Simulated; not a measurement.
# CH5FOSn: energies of removing a hydrogen, by script

Wanted for CH5FOSn: energies of removing a hydrogen. SMILES: [CH3][SnH]([OH])[F].

Program: an electronic-structure code, driven from Python. Level of theory: PBE/def2-SVPD. These are calculated values, not measurements.

**1. The structure**

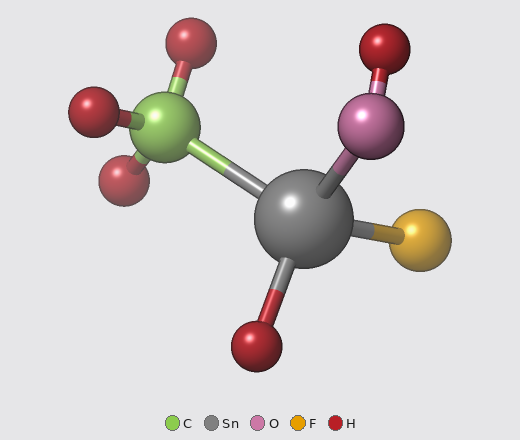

The structure that the script starts from, seen from a chosen angle (carbon green, tin grey, oxygen pink, fluorine amber, hydrogen red).

Input file ch5fosn.xyz:

```xyz
9

C    -0.28380    1.23150   -0.13890
Sn   -0.27220   -0.84730    0.15100
O     1.53080   -1.37490    0.67110
F    -0.67640   -1.73640   -1.50300
H    -1.35510    1.56880   -0.46930
H    -0.05730    1.80800    0.79070
H     0.41200    1.55890   -0.94510
H    -1.35920   -1.27030    1.40740
H     2.14960   -0.98470    0.01910
```

**2. The code**

Input file ch5fosn.py:

```python
import dft as az


def total_energy(molecule, charge=0, unpaired=0):
    calc = (
        molecule.calculation()
        .basis(gaussian="def2-SVPD")
        .functional("pbe")
    )
    if charge:
        calc = calc.charge(charge)
    if unpaired:
        calc = calc.spin("collinear", total=unpaired)
    report = calc.run(threads=1).report
    if report["published_state_doubts"]:
        print("  doubts:", report["published_state_doubts"])
    return report["free_energy_ev"]

def without(molecule, index):
    rest = az.Crystal.molecule()
    for i, site in enumerate(molecule.cartesian_sites):
        if i != index:
            rest = rest.atom(site.symbol, site.position_ang)
    return rest

molecule = az.Crystal.molecule_from_extxyz("ch5fosn.xyz")

whole = total_energy(molecule, 0)
hydrogen = total_energy(az.Crystal.molecule().atom("H", (0, 0, 0)), 0, 1)
print(f"E(molecule) = {whole:.5f} eV, E(H) = {hydrogen:.5f} eV")
for index in [6, 7, 8]:
    radical = total_energy(without(molecule, index), 0, 1)
    print(f"H{index}: homolysis {96.485332 * (radical + hydrogen - whole):.1f} kJ/mol")
    anion = total_energy(without(molecule, index), -1)
    print(f"H{index}: loss of a proton {96.485332 * (anion - whole):.1f} kJ/mol")
```

**3. The calls as engine input**

The engine receives this input (first run):

```yaml
crystal:
  periodic: [false, false, false]
  atoms:
    - { symbol: C, position_ang: [-0.2838, 1.2315, -0.1389] }
    - { symbol: Sn, position_ang: [-0.2722, -0.8473, 0.151] }
    - { symbol: O, position_ang: [1.5308, -1.3749, 0.6711] }
    - { symbol: F, position_ang: [-0.6764, -1.7364, -1.503] }
    - { symbol: H, position_ang: [-1.3551, 1.5688, -0.4693] }
    - { symbol: H, position_ang: [-0.0573, 1.808, 0.7907] }
    - { symbol: H, position_ang: [0.412, 1.5589, -0.9451] }
    - { symbol: H, position_ang: [-1.3592, -1.2703, 1.4074] }
    - { symbol: H, position_ang: [2.1496, -0.9847, 0.0191] }
basis:
  gaussian:
    orbitals: def2-SVPD
hamiltonian:
  xc: pbe
```

**4. Running it**

The run is started by

```sh
$ python ch5fosn.py
```

What it wrote:

```text
E(molecule) = -11704.23793 eV, E(H) = -13.56840 eV
H6: homolysis 475.9 kJ/mol
H6: loss of a proton 1630.2 kJ/mol
H7: homolysis 304.3 kJ/mol
H7: loss of a proton 1446.6 kJ/mol
H8: homolysis 502.1 kJ/mol
H8: loss of a proton 1538.3 kJ/mol
```

It took 38 s on 1 thread of Intel Xeon Platinum 8488C (Sapphire Rapids), shared host; peak memory 0.37 GiB.

**5. Inputs of later runs**

The engine's inputs for some of the other runs:

Run 2, against run 1:

```diff
@@ -4,9 +4 @@
-    - { symbol: C, position_ang: [-0.2838, 1.2315, -0.1389] }
-    - { symbol: Sn, position_ang: [-0.2722, -0.8473, 0.151] }
-    - { symbol: O, position_ang: [1.5308, -1.3749, 0.6711] }
-    - { symbol: F, position_ang: [-0.6764, -1.7364, -1.503] }
-    - { symbol: H, position_ang: [-1.3551, 1.5688, -0.4693] }
-    - { symbol: H, position_ang: [-0.0573, 1.808, 0.7907] }
-    - { symbol: H, position_ang: [0.412, 1.5589, -0.9451] }
-    - { symbol: H, position_ang: [-1.3592, -1.2703, 1.4074] }
-    - { symbol: H, position_ang: [2.1496, -0.9847, 0.0191] }
+    - { symbol: H, position_ang: [0.0, 0.0, 0.0] }
@@ -17,0 +10,3 @@
+magnetization:
+  spin_polarized: true
+  initial_magnetization: 1.0
```

Run 5, against run 1:

```diff
@@ -11 +10,0 @@
-    - { symbol: H, position_ang: [-1.3592, -1.2703, 1.4074] }
@@ -17,0 +17,3 @@
+magnetization:
+  spin_polarized: true
+  initial_magnetization: 1.0
```

Run 7, against run 1:

```diff
@@ -12 +11,0 @@
-    - { symbol: H, position_ang: [2.1496, -0.9847, 0.0191] }
@@ -17,0 +17,3 @@
+magnetization:
+  spin_polarized: true
+  initial_magnetization: 1.0
```

**6. What the script built**

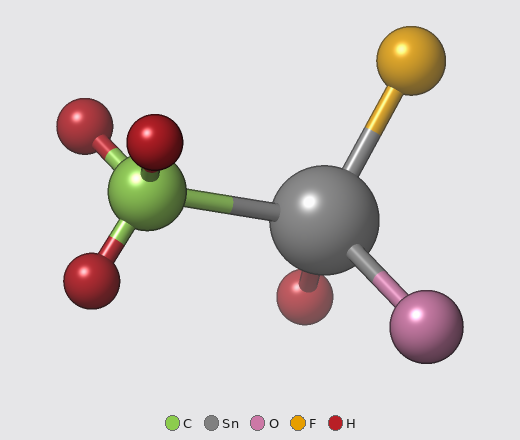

The system of run 8 as the script built it (8 atoms; carbon green, tin grey, oxygen pink, fluorine amber, hydrogen red).

**7. What each run gave**

From the records of these 8 runs:

```tsv
run	system	unpaired or total moment	energy (eV)	<S²>	SCF cycles	CPU time (s)
1	CH5FOSn	not set	-11704.2379	0.00	18	3.2
2	H	1	-13.5684	0.75	6	0.05
3	CH4FOSn	1	-11685.7371	0.75	19	6.2
4	CH4FOSn, charge -1	not set	-11687.3417	0.00	19	4.1
5	CH4FOSn	1	-11687.5155	0.75	18	4.7
6	CH4FOSn, charge -1	not set	-11689.2446	0.00	17	3.5
7	CH4FOSn	1	-11685.4655	0.75	49	13
8	CH4FOSn, charge -1	not set	-11688.2941	0.00	20	2.4
```

Totals carry meaning only in balanced differences at one level of theory.

**8. What came out**

| quantity | value |
| --- | --- |
| weakest bond to hydrogen among those tried (homolysis) | H7 (counted from 0), 304.3 kJ/mol |
| easiest loss of a proton among those tried | H7, 1446.6 kJ/mol |
| runs compared | 8 |

**Reading.** Atoms are numbered as in the script, from 0. The fragments aren't relaxed and zero-point energy is left out, so these aren't bond dissociation enthalpies. Losing a bare proton in the gas phase costs far more than homolysis, as charges must be parted. All 8 runs converged, in 6 to 49 cycles. Caveats:
- The geometry is a force-field or estimated start, not a minimum of this method, and the basis set is short of its limit. All parts are taken at fixed geometry, without zero-point energy.
- def2 sets replace the cores of elements past krypton by effective core potentials.
- The spin-orbit lowering of heavy atoms is left out.
